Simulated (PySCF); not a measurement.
# C₄H₈BP: core binding energies at several levels of theory, part 2 of 4

PySCF 2.14.0. Atoms count from 0.

## 5. Core-electron binding energies: PBE0, X2C

Job settings and geometry (Å):

```
{"job": {"kind": "xps", "xc": "PBE0"}, "charge": 0, "multiplicity": 1}
C      2.195879     1.321540     0.813808
C      1.773089     0.216520     0.531702
C      1.278692    -1.084808     0.228952
C      0.228002    -1.327215    -0.586500
B     -0.639403    -0.242569    -1.381018
P     -1.637427     0.724779    -0.022089
H      2.586284     2.294319     1.047253
H      1.813319    -1.913581     0.710035
H     -0.033356    -2.387065    -0.701145
H     -0.000114     0.658586    -1.906093
H     -1.513269    -0.691829    -2.107127
H     -0.872702     1.359701     0.983830
H     -2.470565     1.790543    -0.443078
H     -2.550298    -0.013250     0.771015
```

Method: delta-SCF UKS PBE0, pcX-2 on the ionised atom, pcseg-1 elsewhere, spin-free X2C.

The log of the run:

```text
ground state, core basis on atom 0 (C), 159 functions
  cycle   1  E = -523.68019113  |g| = 4.36e-01
  cycle   2  E = -523.67184394  |g| = 4.66e-01
  cycle   3  E = -523.73950867  |g| = 1.18e-01
  cycle   4  E = -523.74292826  |g| = 4.13e-02
  cycle   5  E = -523.74333658  |g| = 1.61e-02
  cycle   6  E = -523.74339822  |g| = 5.62e-03
  cycle   7  E = -523.74340524  |g| = 5.17e-04
  cycle   8  E = -523.74340590  |g| = 1.49e-04
  E(ground) = -523.74335567 Eh
hole in C 1s of atom 0
  cycle   1  E = -512.52706084  |g| = 1.51e+00
  cycle   2  E = -511.54505075  |g| = 1.92e+00
  cycle   3  E = -512.95851079  |g| = 5.22e-01
  cycle   4  E = -513.06647761  |g| = 2.70e-01
  cycle   5  E = -513.10814380  |g| = 5.50e-02
  cycle   6  E = -513.10961821  |g| = 2.30e-02
  cycle   7  E = -513.10992714  |g| = 8.48e-03
  cycle   8  E = -513.11001211  |g| = 5.25e-03
  cycle   9  E = -513.11005261  |g| = 2.93e-03
  cycle  10  E = -513.11008677  |g| = 1.48e-03
  cycle  11  E = -513.11009024  |g| = 3.59e-04
  E(ion) = -513.11003962 Eh   <S^2> = 0.7957   hole on atom = 1.000   binding energy = 289.347 eV
ground state, core basis on atom 1 (C), 159 functions
  cycle   1  E = -523.74423497  |g| = 6.16e-02
  cycle   2  E = -523.74379500  |g| = 4.72e-02
  cycle   3  E = -523.74382940  |g| = 4.55e-02
  cycle   4  E = -523.74435519  |g| = 2.84e-03
  cycle   5  E = -523.74435615  |g| = 5.35e-04
  cycle   6  E = -523.74435740  |g| = 1.19e-04
  E(ground) = -523.74432537 Eh
hole in C 1s of atom 1
  cycle   1  E = -512.51911078  |g| = 1.52e+00
  cycle   2  E = -511.72343171  |g| = 1.88e+00
  cycle   3  E = -512.92347741  |g| = 6.07e-01
  cycle   4  E = -513.03909014  |g| = 2.86e-01
  cycle   5  E = -513.07876615  |g| = 9.31e-02
  cycle   6  E = -513.08381671  |g| = 3.01e-02
  cycle   7  E = -513.08438542  |g| = 1.07e-02
  cycle   8  E = -513.08453973  |g| = 5.67e-03
  cycle   9  E = -513.08466847  |g| = 3.66e-03
  cycle  10  E = -513.08475546  |g| = 1.24e-03
  cycle  11  E = -513.08476262  |g| = 6.29e-04
  cycle  12  E = -513.08476401  |g| = 3.56e-04
  E(ion) = -513.08473517 Eh   <S^2> = 0.8119   hole on atom = 1.000   binding energy = 290.062 eV
ground state, core basis on atom 2 (C), 159 functions
  cycle   1  E = -523.74162565  |g| = 5.92e-02
  cycle   2  E = -523.74160169  |g| = 1.91e-02
  cycle   3  E = -523.74159779  |g| = 1.94e-02
  cycle   4  E = -523.74168676  |g| = 3.50e-03
  cycle   5  E = -523.74168821  |g| = 1.43e-04
  E(ground) = -523.74164782 Eh
hole in C 1s of atom 2
  cycle   1  E = -512.50919880  |g| = 1.52e+00
  cycle   2  E = -511.75418586  |g| = 1.84e+00
  cycle   3  E = -512.94762515  |g| = 5.19e-01
  cycle   4  E = -513.00066792  |g| = 4.02e-01
  cycle   5  E = -513.08351575  |g| = 6.52e-02
  cycle   6  E = -513.08550788  |g| = 1.81e-02
  cycle   7  E = -513.08572538  |g| = 6.13e-03
  cycle   8  E = -513.08576341  |g| = 3.30e-03
  cycle   9  E = -513.08578885  |g| = 1.62e-03
  cycle  10  E = -513.08580282  |g| = 8.70e-04
  cycle  11  E = -513.08580527  |g| = 3.44e-04
  E(ion) = -513.08577212 Eh   <S^2> = 0.7787   hole on atom = 1.000   binding energy = 289.961 eV
ground state, core basis on atom 3 (C), 159 functions
  cycle   1  E = -523.74053657  |g| = 6.02e-02
  cycle   2  E = -523.74032588  |g| = 3.41e-02
  cycle   3  E = -523.74030661  |g| = 3.50e-02
  cycle   4  E = -523.74063239  |g| = 2.38e-03
  cycle   5  E = -523.74063457  |g| = 7.37e-04
  cycle   6  E = -523.74063477  |g| = 1.23e-04
  E(ground) = -523.74063370 Eh
hole in C 1s of atom 3
  cycle   1  E = -512.52857189  |g| = 1.52e+00
  cycle   2  E = -511.50688911  |g| = 1.97e+00
  cycle   3  E = -512.96056143  |g| = 5.24e-01
  cycle   4  E = -513.01981572  |g| = 4.07e-01
  cycle   5  E = -513.10819597  |g| = 1.42e-01
  cycle   6  E = -513.11806247  |g| = 2.21e-02
  cycle   7  E = -513.11844828  |g| = 6.86e-03
  cycle   8  E = -513.11853583  |g| = 4.70e-03
  cycle   9  E = -513.11858762  |g| = 3.05e-03
  cycle  10  E = -513.11864800  |g| = 1.63e-03
  cycle  11  E = -513.11865376  |g| = 5.53e-04
  cycle  12  E = -513.11865474  |g| = 2.64e-04
  E(ion) = -513.11865476 Eh   <S^2> = 0.8075   hole on atom = 1.000   binding energy = 289.039 eV
ground state, core basis on atom 4 (B), 159 functions
  cycle   1  E = -523.73312786  |g| = 4.60e-02
  cycle   2  E = -523.73310756  |g| = 1.63e-02
  cycle   3  E = -523.73308894  |g| = 1.80e-02
  cycle   4  E = -523.73317634  |g| = 3.89e-03
  cycle   5  E = -523.73318027  |g| = 6.06e-04
  cycle   6  E = -523.73318167  |g| = 1.96e-04
  E(ground) = -523.73303480 Eh
hole in B 1s of atom 4
  cycle   1  E = -516.18789314  |g| = 1.19e+00
  cycle   2  E = -515.78232949  |g| = 1.33e+00
  cycle   3  E = -516.56800661  |g| = 3.07e-01
  cycle   4  E = -516.59481180  |g| = 2.26e-01
  cycle   5  E = -516.62229467  |g| = 4.21e-02
  cycle   6  E = -516.62287073  |g| = 2.79e-02
  cycle   7  E = -516.62326860  |g| = 4.52e-03
  cycle   8  E = -516.62328138  |g| = 1.58e-03
  cycle   9  E = -516.62328527  |g| = 7.45e-04
  cycle  10  E = -516.62328610  |g| = 3.69e-04
  E(ion) = -516.62315283 Eh   <S^2> = 0.7643   hole on atom = 1.000   binding energy = 193.470 eV
ground state, core basis on atom 5 (P), 170 functions
  cycle   1  E = -523.83565492  |g| = 2.42e-01
  cycle   2  E = -523.83573479  |g| = 2.62e-02
  cycle   3  E = -523.83574999  |g| = 1.60e-02
  cycle   4  E = -523.83578453  |g| = 4.33e-03
  cycle   5  E = -523.83578994  |g| = 1.27e-03
  cycle   6  E = -523.83578978  |g| = 2.45e-04
  E(ground) = -523.83592150 Eh
hole in P 1s of atom 5
  cycle   1  E = -443.71510565  |g| = 4.76e+00
  cycle   2  E = -440.81360368  |g| = 2.86e+00
  cycle   3  E = -428.06836629  |g| = 3.41e+00
  cycle   4  E = -444.68843317  |g| = 5.04e-01
  cycle   5  E = -444.58925755  |g| = 6.41e-01
  cycle   6  E = -444.84485924  |g| = 1.19e-01
  cycle   7  E = -444.84975299  |g| = 6.83e-02
  cycle   8  E = -444.85179178  |g| = 2.81e-02
  cycle   9  E = -444.85220413  |g| = 3.83e-03
  cycle  10  E = -444.85221223  |g| = 1.21e-03
  cycle  11  E = -444.85221343  |g| = 3.63e-04
  E(ion) = -444.85233150 Eh   <S^2> = 0.7518   hole on atom = 1.000   binding energy = 2149.253 eV
hole in P 2p of atom 5
  cycle   1  E = -518.38974019  |g| = 1.37e+00
  cycle   2  E = -517.48094114  |g| = 1.57e+00
  cycle   3  E = -518.62573705  |g| = 4.33e-01
  cycle   4  E = -518.76209411  |g| = 9.94e-02
  cycle   5  E = -518.76406523  |g| = 7.71e-02
  cycle   6  E = -518.76716071  |g| = 2.80e-02
  cycle   7  E = -518.76760558  |g| = 4.88e-03
  cycle   8  E = -518.76761912  |g| = 2.48e-03
  cycle   9  E = -518.76762193  |g| = 1.36e-03
  cycle  10  E = -518.76762273  |g| = 3.72e-04
  E(ion) = -518.76773570 Eh   <S^2> = 0.7527   hole on atom = 1.002   binding energy = 137.912 eV
  2p3/2 = 137.678 eV   2p1/2 = 138.560 eV
```

Wall time 98 s (1 thread of Arm Neoverse N1, shared host); peak memory 0.76 GiB.

The holes in one table. −ε is the ground-state orbital energy:

```tsv
hole	stands for	environment	ΔSCF (eV; 2p as the shell's mean)	−ε (eV)	⟨S²⟩
C1s on C0	C0	terminal alkyne carbon	289.35	278.2	0.796
C1s on C1	C1	alkyne carbon	290.06	278.5	0.812
C1s on C2	C2	alkene CH	289.96	278.7	0.779
C1s on C3	C3	alkene CH	289.04	278.1	0.807
B1s on B4	B4	boron bonded to C, P, 2 H	193.47	183.2	0.764
P1s on P5	P5	phosphorus bonded to B, 3 H	2149.25	2108.0	0.752
P2p on P5	P5	phosphorus bonded to B, 3 H	137.97	130.5	0.753
```

With the spin-orbit splitting: P5 2p3/2 137.68, 2p1/2 138.56 eV. The table gives each 2p level as the mean over the whole 2p shell (two parts 2p3/2, one part 2p1/2), which differs a little from the single hole in the log.

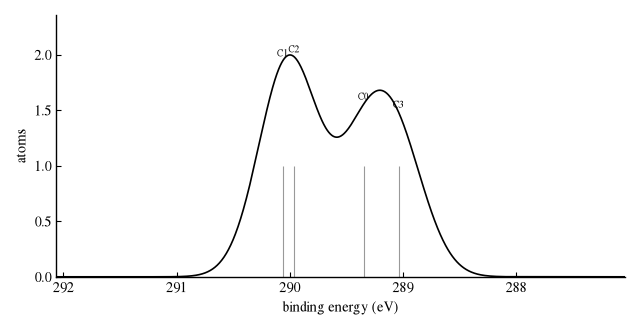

The C1s photoelectron lines, weighted by the number of atoms. Lines are broadened to a width of 0.60 eV (Gaussian).

## 6. Core holes by ΔSCF: PBE, X2C

The job, as its differences from that of step 5:

```diff
@@ -1,2 +1,2 @@
-{"job": {"kind": "xps", "xc": "PBE0"}, "charge": 0, "multiplicity": 1}
+{"job": {"kind": "xps", "xc": "PBE"}, "charge": 0, "multiplicity": 1}
 C      2.195879     1.321540     0.813808
```

With the program's defaults for keys left out, this is: delta-SCF UKS PBE, pcX-2 on the ionised atom, pcseg-1 elsewhere, spin-free X2C.

The log of the run:

```text
ground state, core basis on atom 0 (C), 159 functions
  cycle   1  E = -523.58523669  |g| = 5.75e-01
  cycle   2  E = -523.40516100  |g| = 9.14e-01
  cycle   3  E = -523.66970130  |g| = 2.94e-01
  cycle   4  E = -523.69254158  |g| = 1.01e-01
  cycle   5  E = -523.69466962  |g| = 5.66e-02
  cycle   6  E = -523.69541412  |g| = 1.92e-02
  cycle   7  E = -523.69551915  |g| = 2.59e-03
  cycle   8  E = -523.69552147  |g| = 7.54e-04
  cycle   9  E = -523.69552087  |g| = 2.31e-04
  E(ground) = -523.69546095 Eh
hole in C 1s of atom 0
  cycle   1  E = -512.49330643  |g| = 1.52e+00
  cycle   2  E = -508.58273142  |g| = 2.66e+00
  cycle   3  E = -512.46200190  |g| = 9.29e-01
  cycle   4  E = -512.82177072  |g| = 7.10e-01
  cycle   5  E = -513.03684366  |g| = 2.80e-01
  cycle   6  E = -513.07251629  |g| = 8.76e-02
  cycle   7  E = -513.07677769  |g| = 3.31e-02
  cycle   8  E = -513.07731493  |g| = 1.34e-02
  cycle   9  E = -513.07740640  |g| = 3.36e-03
  cycle  10  E = -513.07741294  |g| = 1.39e-03
  cycle  11  E = -513.07741440  |g| = 6.29e-04
  cycle  12  E = -513.07741489  |g| = 2.82e-04
  E(ion) = -513.07735569 Eh   <S^2> = 0.7782   hole on atom = 1.000   binding energy = 288.933 eV
ground state, core basis on atom 1 (C), 159 functions
  cycle   1  E = -523.69607191  |g| = 7.68e-02
  cycle   2  E = -523.69450077  |g| = 8.28e-02
  cycle   3  E = -523.69427525  |g| = 8.70e-02
  cycle   4  E = -523.69619406  |g| = 1.42e-02
  cycle   5  E = -523.69625524  |g| = 4.18e-03
  cycle   6  E = -523.69625876  |g| = 4.02e-04
  E(ground) = -523.69622028 Eh
hole in C 1s of atom 1
  cycle   1  E = -512.48601581  |g| = 1.53e+00
  cycle   2  E = -507.74884199  |g| = 2.94e+00
  cycle   3  E = -512.20649196  |g| = 1.02e+00
  cycle   4  E = -512.51488971  |g| = 9.75e-01
  cycle   5  E = -512.98722036  |g| = 3.34e-01
  cycle   6  E = -513.02232495  |g| = 2.39e-01
  cycle   7  E = -513.05124195  |g| = 6.60e-02
  cycle   8  E = -513.05352658  |g| = 2.37e-02
  cycle   9  E = -513.05380124  |g| = 4.65e-03
  cycle  10  E = -513.05381917  |g| = 2.25e-03
  cycle  11  E = -513.05382722  |g| = 9.84e-04
  cycle  12  E = -513.05382939  |g| = 5.45e-04
  cycle  13  E = -513.05382933  |g| = 2.39e-04
  E(ion) = -513.05379490 Eh   <S^2> = 0.7807   hole on atom = 1.000   binding energy = 289.595 eV
ground state, core basis on atom 2 (C), 159 functions
  cycle   1  E = -523.69348285  |g| = 7.36e-02
  cycle   2  E = -523.69321277  |g| = 3.66e-02
  cycle   3  E = -523.69264199  |g| = 5.75e-02
  cycle   4  E = -523.69351199  |g| = 1.34e-02
  cycle   5  E = -523.69356611  |g| = 1.86e-03
  cycle   6  E = -523.69356767  |g| = 4.89e-04
  E(ground) = -523.69351656 Eh
hole in C 1s of atom 2
  cycle   1  E = -512.47470328  |g| = 1.53e+00
  cycle   2  E = -510.63390260  |g| = 2.40e+00
  cycle   3  E = -512.67948247  |g| = 8.07e-01
  cycle   4  E = -512.73112321  |g| = 7.26e-01
  cycle   5  E = -513.02896522  |g| = 1.89e-01
  cycle   6  E = -513.04874716  |g| = 7.26e-02
  cycle   7  E = -513.05158615  |g| = 3.06e-02
  cycle   8  E = -513.05210948  |g| = 1.02e-02
  cycle   9  E = -513.05216325  |g| = 1.42e-03
  cycle  10  E = -513.05216540  |g| = 6.89e-04
  cycle  11  E = -513.05216642  |g| = 2.81e-04
  E(ion) = -513.05212603 Eh   <S^2> = 0.7685   hole on atom = 1.000   binding energy = 289.567 eV
ground state, core basis on atom 3 (C), 159 functions
  cycle   1  E = -523.69252420  |g| = 7.50e-02
  cycle   2  E = -523.69151813  |g| = 6.37e-02
  cycle   3  E = -523.69101804  |g| = 7.52e-02
  cycle   4  E = -523.69265615  |g| = 7.03e-03
  cycle   5  E = -523.69266841  |g| = 2.56e-03
  cycle   6  E = -523.69267070  |g| = 3.66e-04
  E(ground) = -523.69267884 Eh
hole in C 1s of atom 3
  cycle   1  E = -512.49479325  |g| = 1.53e+00
  cycle   2  E = -510.48595444  |g| = 2.43e+00
  cycle   3  E = -512.73575643  |g| = 7.69e-01
  cycle   4  E = -512.77168877  |g| = 6.99e-01
  cycle   5  E = -513.03955126  |g| = 2.93e-01
  cycle   6  E = -513.08128358  |g| = 7.29e-02
  cycle   7  E = -513.08470119  |g| = 2.34e-02
  cycle   8  E = -513.08497868  |g| = 1.21e-02
  cycle   9  E = -513.08505137  |g| = 2.54e-03
  cycle  10  E = -513.08505628  |g| = 9.17e-04
  cycle  11  E = -513.08505915  |g| = 4.60e-04
  E(ion) = -513.08506382 Eh   <S^2> = 0.7808   hole on atom = 1.000   binding energy = 288.648 eV
ground state, core basis on atom 4 (B), 159 functions
  cycle   1  E = -523.68539447  |g| = 5.63e-02
  cycle   2  E = -523.68530501  |g| = 2.22e-02
  cycle   3  E = -523.68502794  |g| = 3.77e-02
  cycle   4  E = -523.68542007  |g| = 9.73e-03
  cycle   5  E = -523.68544953  |g| = 1.88e-03
  cycle   6  E = -523.68544815  |g| = 7.05e-04
  cycle   7  E = -523.68544835  |g| = 1.39e-04
  E(ground) = -523.68526401 Eh
hole in B 1s of atom 4
  cycle   1  E = -516.14826120  |g| = 1.19e+00
  cycle   2  E = -514.22211018  |g| = 2.06e+00
  cycle   3  E = -516.32177035  |g| = 6.09e-01
  cycle   4  E = -516.37983628  |g| = 5.79e-01
  cycle   5  E = -516.56159182  |g| = 2.09e-01
  cycle   6  E = -516.57470776  |g| = 1.53e-01
  cycle   7  E = -516.58598675  |g| = 4.24e-02
  cycle   8  E = -516.58694759  |g| = 5.86e-03
  cycle   9  E = -516.58696992  |g| = 9.67e-04
  cycle  10  E = -516.58697037  |g| = 3.40e-04
  E(ion) = -516.58680354 Eh   <S^2> = 0.7622   hole on atom = 1.000   binding energy = 193.159 eV
ground state, core basis on atom 5 (P), 170 functions
  cycle   1  E = -523.78869557  |g| = 3.10e-01
  cycle   2  E = -523.78875079  |g| = 4.39e-02
  cycle   3  E = -523.78869533  |g| = 3.53e-02
  cycle   4  E = -523.78889947  |g| = 9.98e-03
  cycle   5  E = -523.78892120  |g| = 5.56e-03
  cycle   6  E = -523.78892953  |g| = 7.76e-04
  cycle   7  E = -523.78892992  |g| = 4.04e-04
  E(ground) = -523.78910039 Eh
hole in P 1s of atom 5
  cycle   1  E = -443.70827676  |g| = 4.79e+00
  cycle   2  E = -438.77639261  |g| = 3.38e+00
  cycle   3  E = -415.13641757  |g| = 4.48e+00
  cycle   4  E = -444.43984654  |g| = 7.82e-01
  cycle   5  E = -444.17586894  |g| = 1.04e+00
  cycle   6  E = -444.79650784  |g| = 3.12e-01
  cycle   7  E = -444.84271800  |g| = 1.50e-01
  cycle   8  E = -444.85176550  |g| = 8.00e-02
  cycle   9  E = -444.85482516  |g| = 4.19e-02
  cycle  10  E = -444.85583312  |g| = 7.45e-03
  cycle  11  E = -444.85586408  |g| = 1.68e-03
  cycle  12  E = -444.85586618  |g| = 4.15e-04
  E(ion) = -444.85602242 Eh   <S^2> = 0.7514   hole on atom = 1.000   binding energy = 2147.878 eV
hole in P 2p of atom 5
  cycle   1  E = -518.35643559  |g| = 1.38e+00
  cycle   2  E = -513.66306592  |g| = 2.50e+00
  cycle   3  E = -517.70267206  |g| = 1.17e+00
  cycle   4  E = -518.66902297  |g| = 3.10e-01
  cycle   5  E = -518.52073225  |g| = 5.72e-01
  cycle   6  E = -518.73225599  |g| = 1.06e-01
  cycle   7  E = -518.73574383  |g| = 7.50e-02
  cycle   8  E = -518.73840733  |g| = 2.63e-02
  cycle   9  E = -518.73880582  |g| = 5.24e-03
  cycle  10  E = -518.73882166  |g| = 1.22e-03
  cycle  11  E = -518.73882268  |g| = 4.37e-04
  E(ion) = -518.73897191 Eh   <S^2> = 0.7516   hole on atom = 1.002   binding energy = 137.421 eV
  2p3/2 = 137.192 eV   2p1/2 = 138.083 eV
```

Wall time 52 s (1 thread of Arm Neoverse N1, shared host); peak memory 0.7 GiB.

Binding energies by hole, beside the orbital energy of the ground state; the difference holds orbital relaxation and, for a density functional, its self-interaction error:

```tsv
hole	stands for	environment	ΔSCF (eV; 2p as the shell's mean)	−ε (eV)	⟨S²⟩
C1s on C0	C0	terminal alkyne carbon	288.93	268.9	0.778
C1s on C1	C1	alkyne carbon	289.60	269.1	0.781
C1s on C2	C2	alkene CH	289.57	269.4	0.768
C1s on C3	C3	alkene CH	288.65	268.8	0.781
B1s on B4	B4	boron bonded to C, P, 2 H	193.16	175.7	0.762
P1s on P5	P5	phosphorus bonded to B, 3 H	2147.88	2083.0	0.751
P2p on P5	P5	phosphorus bonded to B, 3 H	137.49	124.4	0.752
```

With the spin-orbit splitting: P5 2p3/2 137.19, 2p1/2 138.08 eV. The table gives each 2p level as the mean over the whole 2p shell (two parts 2p3/2, one part 2p1/2), which differs a little from the single hole in the log.

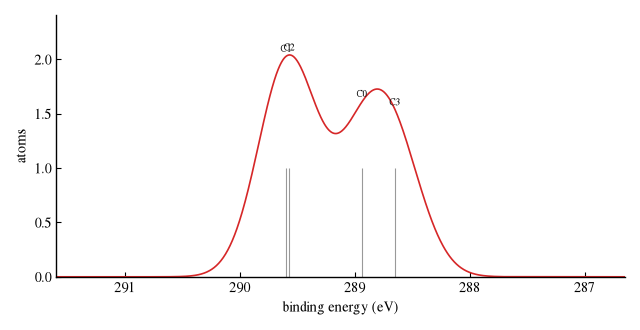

The C1s photoelectron lines, weighted by the number of atoms. Lines are broadened to a width of 0.60 eV (Gaussian).

(Part 2 of 4 ends here.)
